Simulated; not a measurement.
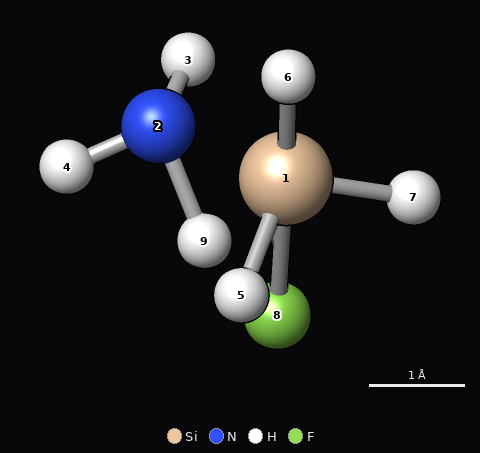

Figure 1. The input geometry (ball-and-stick view, seen at a tilt; atoms are numbered from 1 in the order of the input).

# SiNH₆F: geometry relaxation

- system: SiNH₆F
- method: RKS PBE/def2-SVP

The input holds or restrains some coordinates. It belongs to a series of runs on one base structure; here: pulled along the bonds that form and break, towards end B. Figures and captions count atoms from 1; the log counts them from 0 in places.

**Output**
```
The last accepted step is kept in [file] (removed where the run ends without a failure and the disk answers)
Engine: dft, aarch64-unknown-linux-gnu
Functional definition: PBE
  parameter kappa = 0.804
  parameter beta = 0.06672455060314922
  exchange = pbe_x(kappa = kappa, mu = beta*pi^2/3)
  correlation = pbe_c(beta = beta)
864 factors; their error is unknown
mean field evaluation 1: about -12159.5945 eV, gradient 5.7e1 eV
mean field evaluation 2: about -12141.4548 eV, gradient 1.0e2 eV
mean field evaluation 4: about -12165.8948 eV, gradient 1.0e1 eV
mean field evaluation 8: about -12166.0551 eV, gradient 2.3e-1 eV
mean field evaluation 16: about -12165.9977 eV, gradient 6.8e-5 eV
mean field -12165.99766373 eV, -447.0921677327 hartree, gradient 1.4e-5 eV, S^2 0.000000; 0 other end points of the search recorded, 0 dependent functions left out
the calculation of the forces begins
reference -12165.99769661 eV, -447.0921689410 hartree; 18, 18 occupied and 58, 58 virtual orbitals, 864 factors
relax step   1: F+E_penalty+E_count = -12165.99766373 eV  Δ(F+E_penalty+E_count) = +0.000e0 eV  max|allowed force component| = 2.014e0 eV/Å  E_restraint = 24.90137635 eV  max|allowed force component, restraints' pulls added| = 2.650e1 eV/Å  Δτ_max = 0.0000 Å  (26 SCF iters, accepted)
  distance Si 0 - F 7 = 1.8900 Å
  distance H 8 - N 1 = 1.3140 Å
  distance Si 0 - N 1 = 2.1700 Å
  distance H 8 - F 7 = 1.2351 Å
these checks for a lower state are left out or cut short: starts, cluster_reference, orbital_swaps, neighbouring_geometries, increment
864 factors; their error is unknown
mean field -12165.89406935 eV, -447.0883607095 hartree, gradient 9.2e-6 eV, S^2 0.000000; 0 other end points of the search recorded, 0 dependent functions left out
[... from here on the field's lines of each further geometry are left out, up to the last ...]
relax step   2: F+E_penalty+E_count = -12165.89406935 eV  Δ(F+E_penalty+E_count) = +1.036e-1 eV  max|allowed force component| = 4.055e0 eV/Å  E_restraint = 10.01945969 eV  max|allowed force component, restraints' pulls added| = 1.733e1 eV/Å  Δτ_max = 0.1938 Å  (33 SCF iters, accepted)
relax step   3: F+E_penalty+E_count = -12165.84610023 eV  Δ(F+E_penalty+E_count) = +4.797e-2 eV  max|allowed force component| = 3.229e0 eV/Å  E_restraint = 2.37995827 eV  max|allowed force component, restraints' pulls added| = 6.325e0 eV/Å  Δτ_max = 0.1947 Å  (33 SCF iters, accepted)
relax step   4: F+E_penalty+E_count = -12166.47386061 eV  Δ(F+E_penalty+E_count) = -6.278e-1 eV  max|allowed force component| = 2.263e0 eV/Å  E_restraint = 0.18859665 eV  max|allowed force component, restraints' pulls added| = 1.375e0 eV/Å  Δτ_max = 0.1946 Å  (33 SCF iters, accepted)
relax step   5: F+E_penalty+E_count = -12167.19998683 eV  Δ(F+E_penalty+E_count) = -7.261e-1 eV  max|allowed force component| = 2.297e0 eV/Å  E_restraint = 0.10383704 eV  max|allowed force component, restraints' pulls added| = 1.398e0 eV/Å  Δτ_max = 0.2000 Å  (31 SCF iters, accepted)
relax step   6: F+E_penalty+E_count = -12167.79825846 eV  Δ(F+E_penalty+E_count) = -5.983e-1 eV  max|allowed force component| = 1.501e0 eV/Å  E_restraint = 0.02870746 eV  max|allowed force component, restraints' pulls added| = 1.035e0 eV/Å  Δτ_max = 0.1949 Å  (27 SCF iters, accepted)
relax step   7: F+E_penalty+E_count = -12168.22917720 eV  Δ(F+E_penalty+E_count) = -4.309e-1 eV  max|allowed force component| = 1.004e0 eV/Å  E_restraint = 0.03354310 eV  max|allowed force component, restraints' pulls added| = 6.165e-1 eV/Å  Δτ_max = 0.1950 Å  (27 SCF iters, accepted)
relax step   8: F+E_penalty+E_count = -12168.40068436 eV  Δ(F+E_penalty+E_count) = -1.715e-1 eV  max|allowed force component| = 1.222e0 eV/Å  E_restraint = 0.01357977 eV  max|allowed force component, restraints' pulls added| = 7.623e-1 eV/Å  Δτ_max = 0.1948 Å  (26 SCF iters, accepted)
relax step   9: F+E_penalty+E_count = -12168.47634787 eV  Δ(F+E_penalty+E_count) = -7.566e-2 eV  max|allowed force component| = 9.891e-1 eV/Å  E_restraint = 0.02062077 eV  max|allowed force component, restraints' pulls added| = 2.114e-1 eV/Å  Δτ_max = 0.1998 Å  (25 SCF iters, accepted)
relax step  10: F+E_penalty+E_count = -12168.53896111 eV  Δ(F+E_penalty+E_count) = -6.261e-2 eV  max|allowed force component| = 1.013e0 eV/Å  E_restraint = 0.03837767 eV  max|allowed force component, restraints' pulls added| = 4.931e-1 eV/Å  Δτ_max = 0.1998 Å  (26 SCF iters, accepted)
relax step  11: F+E_penalty+E_count = -12168.58183608 eV  Δ(F+E_penalty+E_count) = -4.287e-2 eV  max|allowed force component| = 1.003e0 eV/Å  E_restraint = 0.02392694 eV  max|allowed force component, restraints' pulls added| = 5.026e-1 eV/Å  Δτ_max = 0.1923 Å  (25 SCF iters, accepted)
relax step  12: F+E_penalty+E_count = -12168.65327811 eV  Δ(F+E_penalty+E_count) = -7.144e-2 eV  max|allowed force component| = 6.555e-1 eV/Å  E_restraint = 0.02126909 eV  max|allowed force component, restraints' pulls added| = 1.434e-1 eV/Å  Δτ_max = 0.1986 Å  (26 SCF iters, accepted)
relax step  13: F+E_penalty+E_count = -12168.65834657 eV  Δ(F+E_penalty+E_count) = -5.068e-3 eV  max|allowed force component| = 6.730e-1 eV/Å  E_restraint = 0.02381735 eV  max|allowed force component, restraints' pulls added| = 6.866e-1 eV/Å  Δτ_max = 0.1842 Å  (26 SCF iters, accepted)
the calculation of the forces begins
reference -12168.68301837 eV, -447.1908526954 hartree; 18, 18 occupied and 58, 58 virtual orbitals, 864 factors
relax step  14: F+E_penalty+E_count = -12168.68298309 eV  Δ(F+E_penalty+E_count) = -2.464e-2 eV  max|allowed force component| = 6.812e-1 eV/Å  E_restraint = 0.01997920 eV  max|allowed force component, restraints' pulls added| = 1.466e-1 eV/Å  Δτ_max = 0.1588 Å  (26 SCF iters, accepted)
  distance Si 0 - F 7 = 1.6225 Å
  distance H 8 - N 1 = 1.0441 Å
  distance Si 0 - N 1 = 3.0174 Å
  distance H 8 - F 7 = 2.1236 Å
864 factors; their error is unknown
mean field evaluation 128: about -12168.6830 eV, gradient 2.3e-4 eV
```

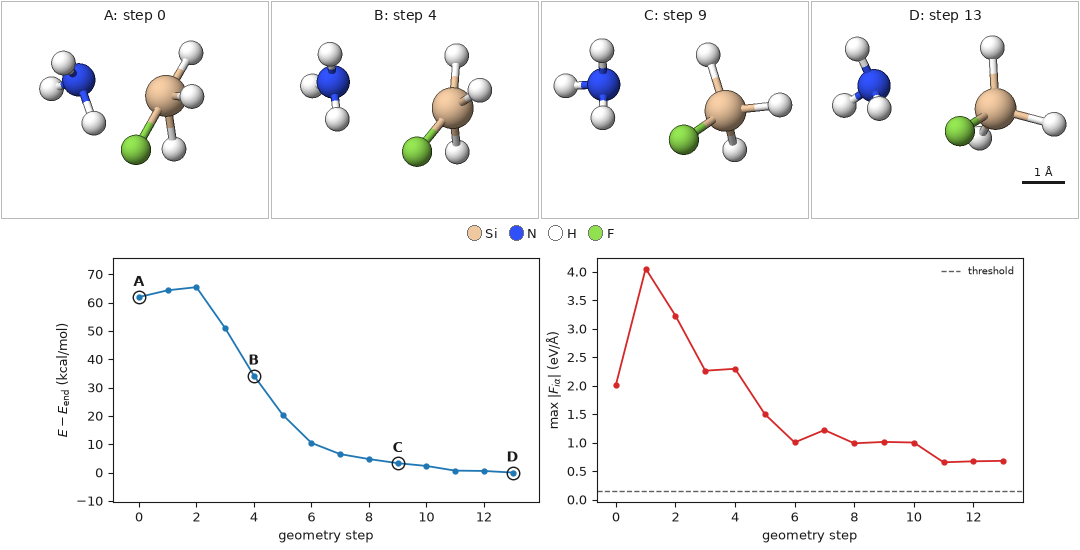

Figure 2. Frames of the restrained relaxation (ball-and-stick view, seen at a tilt) above the curves, on which the letters mark them (the first geometry is step 0 here and step 1 in the log).

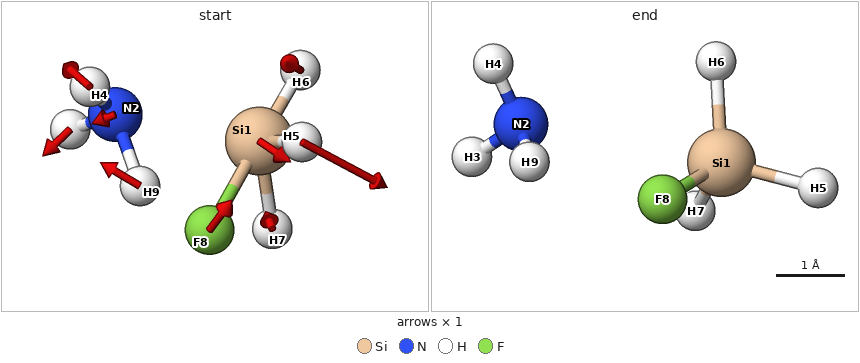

Figure 3. Before (left) and after (right) the restrained relaxation, at one scale (ball-and-stick view, seen at a tilt). The red arrows give the displacements, at true length. Over 13 geometry steps the energy falls by 61.9 kcal/mol. Largest force component: 2 eV/Å at the start, 0.68 eV/Å at the end. The largest move after the best rigid fit is that of H5, 1.60 Å. By element the largest moves are H 1.60 Å, F 0.70 Å, Si 0.64 Å, N 0.41 Å. Among the contacts that change: N2–H9 1.314 → 1.044 Å, Si1–F8 1.890 → 1.623 Å, Si1–H5 1.460 → 1.507 Å, Si1–H6 1.459 → 1.497 Å. Among the angles that change: H6–Si1–F8 176.6° → 111.5°, H7–Si1–F8 72.8° → 110.9°, H5–Si1–F8 67.2° → 104.9°. (Atoms are counted from 1 in the order of the input.)

```
mean field -12168.68298309 eV, -447.1908513990 hartree, gradient 1.0e-5 eV, S^2 0.000000; 1 other end points of the search recorded, 0 dependent functions left out
the calculation of the forces begins
reference -12168.68301837 eV, -447.1908526954 hartree; 18, 18 occupied and 58, 58 virtual orbitals, 864 factors
Total energy: -12168.68301837 eV, -447.1908526954 hartree
Atom 0 at     0.404559    -0.235162    -0.482293 Å, force    -0.665459     0.487351    -0.467926 eV/Å
Atom 1 at    -0.246508    -0.197781     2.463779 Å, force     0.538756    -0.333639    -0.249515 eV/Å
Atom 2 at    -0.957120    -0.723168     2.986023 Å, force    -0.046262    -0.034545     0.058885 eV/Å
Atom 3 at     0.072776     0.554598     3.085925 Å, force    -0.025439     0.055098     0.064715 eV/Å
Atom 4 at     0.923285    -0.381675    -1.889705 Å, force     0.023829     0.008792    -0.008930 eV/Å
Atom 5 at     0.428483     1.216548    -0.119356 Å, force     0.023668     0.012181     0.006537 eV/Å
Atom 6 at    -0.970040    -0.824006    -0.437431 Å, force    -0.030021    -0.008617     0.015414 eV/Å
Atom 7 at     1.432185    -1.093955     0.433724 Å, force     0.681198    -0.517727     0.441621 eV/Å
Atom 8 at     0.573381    -0.835600     2.358633 Å, force    -0.500271     0.331105     0.139200 eV/Å
Dipole moment:    -0.112236     0.041520     0.360260 e Å
```

**Trajectory as extended XYZ (Å, eV, eV/Å), 14 frames, from step=1 to step=14**
```
9
Properties=species:S:1:pos:R:3:forces:R:3 step=1 energy=-12165.99766
Si    0.0000    0.0000    0.0000    0.8135  -0.7384   1.0161
N     0.0000    0.0000    2.1700    1.2789  -1.5923  -1.5999
H    -0.8770   -0.2713    2.7000    1.3905   0.5799  -0.3166
H     0.8770    0.2713    2.7000   -1.6392   0.5382  -0.1647
H     1.3768    0.0000   -0.4862    0.6743   1.6061  -0.9067
H    -0.6877    1.1914   -0.4862   -0.6979   1.0401   0.3406
H    -0.6877   -1.1914   -0.4862   -1.5035  -0.0250  -0.5597
F     0.9864   -1.4980    0.5960    1.0669  -1.8340   2.0143
H     0.6732   -1.0222    1.6919   -1.3835   0.4254   0.1766
9
Properties=species:S:1:pos:R:3:forces:R:3 step=2 energy=-12165.89407
Si    0.0486   -0.0670   -0.1753    0.5419  -0.6212   1.3763
N     0.0229   -0.0390    2.3161    2.0067  -2.5288  -4.0551
H    -0.8773   -0.2698    2.7384    0.4234   0.1554   0.7750
H     0.8798    0.2929    2.7450   -0.4914   1.1463   1.2496
H     1.4194    0.0304   -0.5239    1.4759   1.6671  -1.3680
H    -0.6931    1.1985   -0.4840   -0.2813   0.3597   0.5176
H    -0.7277   -1.2144   -0.5147   -1.8578  -0.4981  -0.9798
F     0.9905   -1.5091    0.4512    0.2806  -0.7874   1.6382
H     0.5980   -0.9427    1.8466   -2.0980   1.1069   0.8461
9
Properties=species:S:1:pos:R:3:forces:R:3 step=3 energy=-12165.84610
Si    0.0969   -0.1372   -0.3184   -0.2220   0.2601   1.3605
N     0.0463   -0.0725    2.4192    0.7753  -0.9498  -3.2287
H    -0.8791   -0.2688    2.7657   -0.0263   0.2781   1.0734
H     0.8835    0.3247    2.7859   -0.0204   1.5868   1.6939
H     1.4608    0.0639   -0.5583    1.9459   1.8838  -1.6131
H    -0.6906    1.1920   -0.4691    0.1611  -0.3563   0.4874
H    -0.7701   -1.2323   -0.5400   -2.1132  -0.6965  -1.1988
F     0.9887   -1.5050    0.2969    0.2831  -0.9878   1.6932
H     0.5246   -0.8849    2.0174   -0.7835  -1.0185  -0.2677
9
Properties=species:S:1:pos:R:3:forces:R:3 step=4 energy=-12166.47386
Si    0.1532   -0.2138   -0.4323   -0.3947   0.5456   0.9588
N     0.0542   -0.0908    2.5138    1.6847  -0.8815  -2.2630
H    -0.8960   -0.2296    2.8371    0.1626   0.4945   0.8629
H     0.8747    0.4185    2.8720   -1.2501   0.4716   0.7356
H     1.5423    0.1776   -0.6936    0.4863   1.1218  -1.3380
H    -0.6606    1.1341   -0.4341    0.3835  -0.5984   0.4167
H    -0.8806   -1.2460   -0.6465   -0.9573   0.0787  -1.1162
F     0.9820   -1.5108    0.2121    0.4762  -1.0656   1.6593
H     0.4919   -0.9594    2.1708   -0.5913  -0.1668   0.0840
9
Properties=species:S:1:pos:R:3:forces:R:3 step=5 energy=-12167.19999
Si    0.1834   -0.2360   -0.4335   -0.3493   0.2114   0.5227
N     0.0536   -0.1192    2.5402    0.7073  -1.8324  -2.2972
H    -0.8704   -0.2358    2.9308   -0.0009   0.5628   0.7744
H     0.8133    0.4735    2.8123   -0.1572   1.0776   1.0216
H     1.5273    0.2095   -0.8758    0.1030   0.5043  -1.0634
H    -0.6171    1.1002   -0.3915    0.3499  -0.4544   0.6269
H    -0.8920   -1.1876   -0.8374   -0.3251   0.1401  -0.9576
F     0.9551   -1.4956    0.3206    0.2683  -0.4872   1.2831
H     0.5078   -1.0291    2.3335   -0.5961   0.2778   0.0894
9
Properties=species:S:1:pos:R:3:forces:R:3 step=6 energy=-12167.79826
Si    0.2068   -0.2871   -0.4429   -0.5319   0.9186  -0.5620
N     0.0535   -0.1230    2.5470    0.8622  -1.3993  -1.5008
H    -0.8623   -0.2039    2.9816    0.1826   0.4620   0.5760
H     0.7829    0.5205    2.8586   -0.5895   0.2053   0.5791
H     1.4913    0.2308   -1.0661   -0.3896  -0.0565  -0.5579
H    -0.5634    1.0414   -0.2617    0.2956  -0.4994   0.5874
H    -0.8882   -1.1633   -1.0278    0.2631   0.2775  -0.4889
F     0.9460   -1.4708    0.3913    0.4471  -0.7578   1.1530
H     0.4944   -1.0649    2.4192   -0.5396   0.8495   0.2141
9
Properties=species:S:1:pos:R:3:forces:R:3 step=7 energy=-12168.22918
Si    0.2288   -0.3016   -0.4689   -0.4158   0.5514  -0.7943
N     0.0449   -0.1143    2.5280    0.1919  -1.0042  -0.7107
H    -0.8365   -0.1727    3.0475    0.2573   0.2345   0.2882
H     0.7292    0.5378    2.9146   -0.1873   0.0643   0.4027
H     1.4434    0.2004   -1.2527   -0.4592  -0.1708  -0.0786
H    -0.5277    0.9747   -0.1058    0.3248  -0.4035   0.3326
H    -0.8363   -1.1259   -1.1888    0.3665   0.2543  -0.1310
F     0.9361   -1.4534    0.4485    0.2985  -0.3825   0.5112
H     0.4791   -1.0652    2.4769   -0.3768   0.8565   0.1799
9
Properties=species:S:1:pos:R:3:forces:R:3 step=8 energy=-12168.40068
Si    0.2330   -0.3410   -0.5040   -0.4555   1.2087  -1.2217
N     0.0156   -0.0829    2.5036   -0.1541  -0.3627   0.3731
H    -0.8062   -0.1452    3.1302    0.2146  -0.0189  -0.1211
H     0.6791    0.5394    2.9878    0.0224  -0.1363  -0.0112
H     1.3673    0.1804   -1.3767   -0.2392  -0.1821   0.0223
H    -0.4317    0.9031    0.0479    0.1208  -0.3999   0.0201
H    -0.7900   -1.1170   -1.3163    0.1782   0.1285   0.1188
F     0.9488   -1.4255    0.4516    0.5073  -0.8372   0.6486
H     0.4451   -1.0316    2.4754   -0.1945   0.6000   0.1711
9
Properties=species:S:1:pos:R:3:forces:R:3 step=9 energy=-12168.47635
Si    0.2842   -0.3135   -0.5102   -0.4421   0.7612  -0.9891
N    -0.1025   -0.1247    2.4915    0.0505  -0.5123   0.4562
H    -0.8086   -0.2315    3.2394    0.1054   0.0275  -0.0988
H     0.5702    0.5661    2.8606   -0.0368  -0.0812  -0.0283
H     1.3197    0.1010   -1.5412   -0.1600  -0.1266   0.0607
H    -0.2475    0.9423    0.1146    0.0989  -0.1299  -0.0526
H    -0.8349   -1.0800   -1.1816    0.1098   0.0965   0.1153
F     1.0607   -1.3515    0.4610    0.5707  -0.6100   0.4526
H     0.4197   -1.0284    2.4653   -0.2965   0.5749   0.0839
9
Properties=species:S:1:pos:R:3:forces:R:3 step=10 energy=-12168.53896
Si    0.3287   -0.2865   -0.4981   -0.3205   0.4055  -1.0132
N    -0.2164   -0.1663    2.4911    0.3526  -0.5988   0.6299
H    -0.8178   -0.3135    3.3340    0.3824   0.1871  -0.4590
H     0.4748    0.5675    2.7554   -0.3980  -0.2626  -0.0013
H     1.2500    0.0142   -1.6860   -0.2632  -0.1172   0.2915
H    -0.0627    1.0172    0.1265    0.0910  -0.0707  -0.0631
H    -0.8768   -1.0563   -1.0157    0.2200   0.1768   0.2293
F     1.2058   -1.2651    0.4667    0.4198  -0.3386   0.3036
H     0.3754   -1.0315    2.4254   -0.4840   0.6184   0.0823
9
Properties=species:S:1:pos:R:3:forces:R:3 step=11 energy=-12168.58184
Si    0.3735   -0.2625   -0.4929   -0.7191   0.4056  -1.0028
N    -0.2614   -0.2082    2.4711    0.3880  -0.4407   0.5542
H    -0.8399   -0.3930    3.3177    0.1988   0.1249  -0.3808
H     0.3717    0.5701    2.7494   -0.2710  -0.2814  -0.0683
H     1.1838   -0.0815   -1.7939   -0.2691  -0.0886   0.5026
H     0.0763    1.0873    0.0977    0.1572  -0.0902  -0.1269
H    -0.9126   -1.0100   -0.8325    0.3488   0.2101   0.1401
F     1.2860   -1.1905    0.4809    0.6188  -0.4087   0.2966
H     0.3835   -1.0321    2.4017   -0.4524   0.5690   0.0853
9
Properties=species:S:1:pos:R:3:forces:R:3 step=12 energy=-12168.65328
Si    0.3857   -0.2462   -0.4867   -0.6325   0.4227  -0.5693
N    -0.2703   -0.2301    2.4620    0.3902  -0.3261   0.1294
H    -0.9019   -0.5116    3.2292    0.0528   0.0108  -0.1316
H     0.2648    0.5707    2.8386   -0.0956  -0.0998  -0.0498
H     1.0741   -0.2033   -1.8318   -0.0261  -0.0226   0.0638
H     0.2348    1.1593    0.0021    0.0431   0.0217  -0.0117
H    -0.9329   -0.9468   -0.6554    0.0519   0.0498   0.0561
F     1.3665   -1.1216    0.4668    0.6555  -0.4685   0.3825
H     0.4402   -0.9906    2.3745   -0.4393   0.4120   0.1305
9
Properties=species:S:1:pos:R:3:forces:R:3 step=13 energy=-12168.65835
Si    0.4038   -0.2465   -0.4831   -0.6730   0.5558  -0.4963
N    -0.2713   -0.2018    2.4562    0.3097  -0.2457   0.5280
H    -0.9792   -0.6206    3.1053    0.5400   0.2719  -0.4471
H     0.1938    0.5642    2.9984   -0.3204  -0.5417  -0.3262
H     0.9825   -0.2983   -1.8874   -0.1120  -0.0393   0.1740
H     0.3544    1.1984   -0.0593    0.0014  -0.1500  -0.0710
H    -0.9561   -0.9107   -0.4763    0.2554   0.1048  -0.0160
F     1.4596   -1.0791    0.4336    0.5373  -0.4466   0.3830
H     0.4734   -0.9258    2.3119   -0.5384   0.4907   0.2717
9
Properties=species:S:1:pos:R:3:forces:R:3 step=14 energy=-12168.68298
Si    0.4046   -0.2352   -0.4823   -0.6655   0.4874  -0.4679
N    -0.2465   -0.1978    2.4638    0.5388  -0.3336  -0.2495
H    -0.9571   -0.7232    2.9860   -0.0463  -0.0345   0.0589
H     0.0728    0.5546    3.0859   -0.0254   0.0551   0.0647
H     0.9233   -0.3817   -1.8897    0.0238   0.0088  -0.0089
H     0.4285    1.2165   -0.1194    0.0237   0.0122   0.0065
H    -0.9700   -0.8240   -0.4374   -0.0300  -0.0086   0.0154
F     1.4322   -1.0940    0.4337    0.6812  -0.5177   0.4416
H     0.5734   -0.8356    2.3586   -0.5003   0.3311   0.1392
```

This output came from the following input.

**Input**
```yaml
crystal:
  periodic: [false, false, false]
  atoms:
    - { symbol: Si, position_ang: [0.0, 0.0, 0.0] }
    - { symbol: "N", position_ang: [0.0, 0.0, 2.17] }
    - { symbol: H, position_ang: [-0.877, -0.2713, 2.7] }
    - { symbol: H, position_ang: [0.877, 0.2713, 2.7] }
    - { symbol: H, position_ang: [1.3768, 0.0, -0.4862] }
    - { symbol: H, position_ang: [-0.6877, 1.1914, -0.4862] }
    - { symbol: H, position_ang: [-0.6877, -1.1914, -0.4862] }
    - { symbol: F, position_ang: [0.9864, -1.498, 0.596] }
    - { symbol: H, position_ang: [0.6732, -1.0222, 1.6919] }
basis:
  gaussian: { orbitals: def2-SVP }
hamiltonian:
  xc: pbe
relax:
  f_tol: 0.15
  max_steps: 25
  restrain:
    - { distance: [0, 7], at: 1.59, k: 30.0 }
    - { distance: [8, 1], at: 1.06, k: 30.0 }
    - { distance: [0, 1], at: 3.02, k: 30.0 }
    - { distance: [8, 7], at: 2.12, k: 30.0 }
```

Launch command:
```bash
dft run input.yaml --threads 1 --pin off --max-ram 2048MiB --backend cpu --events-out ev --progress --plain --runs-dir out
```

**Summary**

```tsv
quantity	value
outcome	converged under the restraints of the input
total energy	−12168.6830 eV
mean-field energy	−12168.6830 eV
largest force (length of the vector) at the end, held atoms and coordinates included	0.963 eV/Å
hardware	1 thread of Arm Neoverse V2, 24 GiB of memory available, shared host
wall time	25 s
peak memory	0.13 GiB
```
